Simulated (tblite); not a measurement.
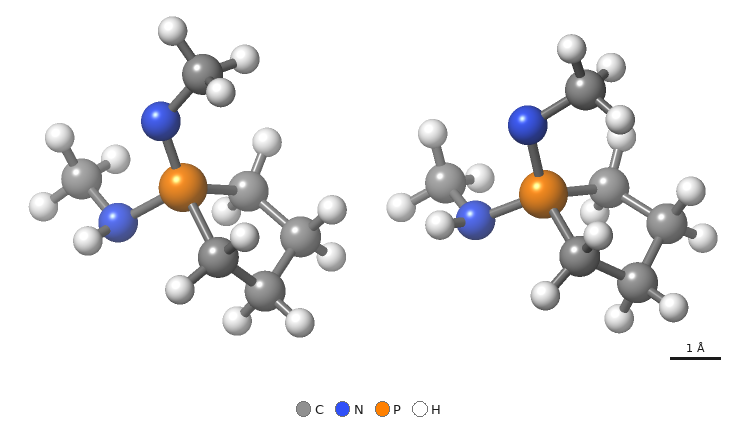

Two geometries of C$_{6}$H$_{15}$N$_{2}$P, drawn at one scale. One is the start of a relaxation, the other its converged end. The picture is a ball-and-stick view, seen at a tilt.

Method: GFN2-xTB geometry optimisation, gas phase (tblite). 

Q: Which of the two is the end point?

A: The left one is the relaxed one. The atom that moves furthest after the best rigid fit is an H atom (0.97 Å). Largest moves by element: H 0.97 Å, C 0.44 Å, N 0.22 Å, P 0.22 Å. Some distances before and after: N–P 1.702 → 1.564 Å, C–P 1.786 → 1.866 Å, N–P 1.625 → 1.682 Å, H–N 1.036 → 1.017 Å. Bond angles that change, for instance: N–P–C 111.3° → 123.7°, C–N–P 114.3° → 126.4°, N–P–C 113.1° → 103.2°. Over 135 geometry steps the energy falls by 71.5 kJ/mol.
